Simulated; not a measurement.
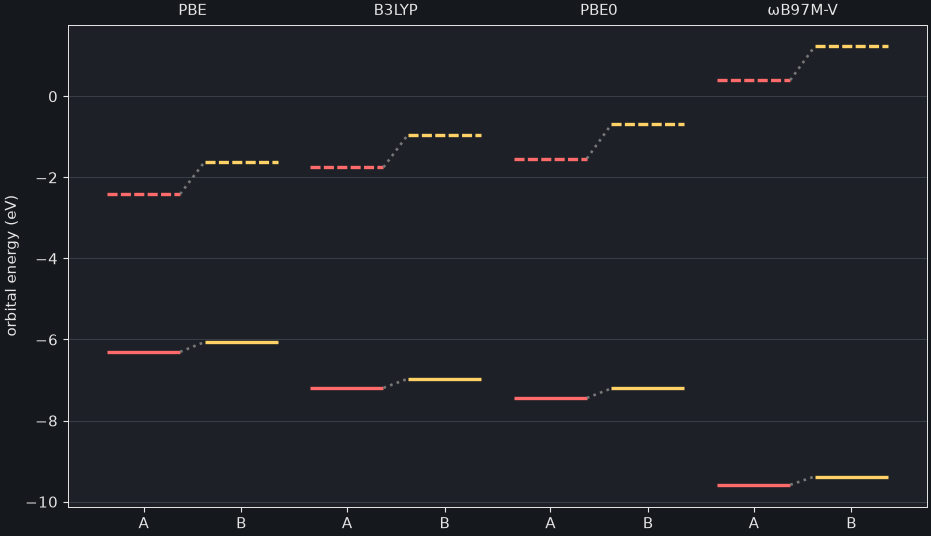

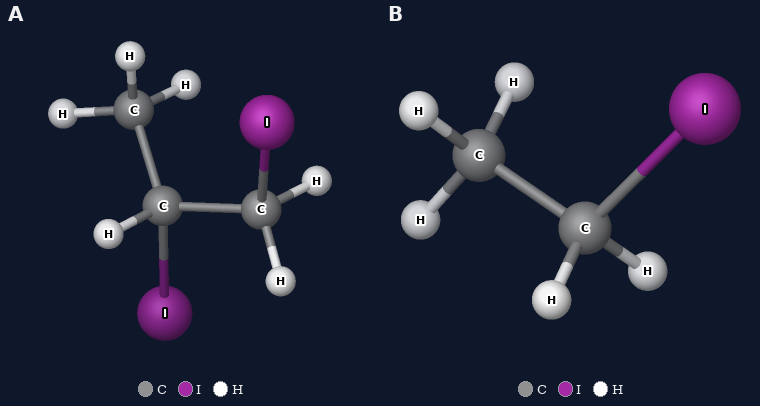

One change: A, C₃H₆I₂ (SMILES C[C@@H](I)CI), becomes B, C₂H₅I (SMILES CCI). CH₂I (bound through C) on C is replaced by H. HOMO (solid) and LUMO (dashed) computed in def2-TZVPP at PBE0-D4/def2-TZVP geometries, both minima by their frequencies, gas phase. Empty levels above zero depend strongly on the basis.

Question: What does the change do to HOMO and LUMO?

Answer: PBE: the HOMO rises by 0.24 eV, the LUMO rises by 0.79 eV, and the separation goes from 3.89 to 4.44 eV. B3LYP: the HOMO rises by 0.23 eV, the LUMO rises by 0.80 eV, and the separation goes from 5.44 to 6.02 eV. PBE0: the HOMO rises by 0.24 eV, the LUMO rises by 0.84 eV, and the separation goes from 5.90 to 6.51 eV. ωB97M-V: the HOMO rises by 0.20 eV, the LUMO rises by 0.83 eV, and the separation goes from 9.98 to 10.61 eV.

Question: Do the functionals agree on the effect?

Answer: They agree on the direction for both levels; the HOMO shift lies between 0.20 and 0.24 eV and the LUMO shift between 0.79 and 0.84 eV, while the separations themselves differ by up to 6.2 eV between functionals.

Caveats: core potentials past krypton; spin-orbit coupling is left out, and with I it can shift these values; one conformer of each flexible molecule.
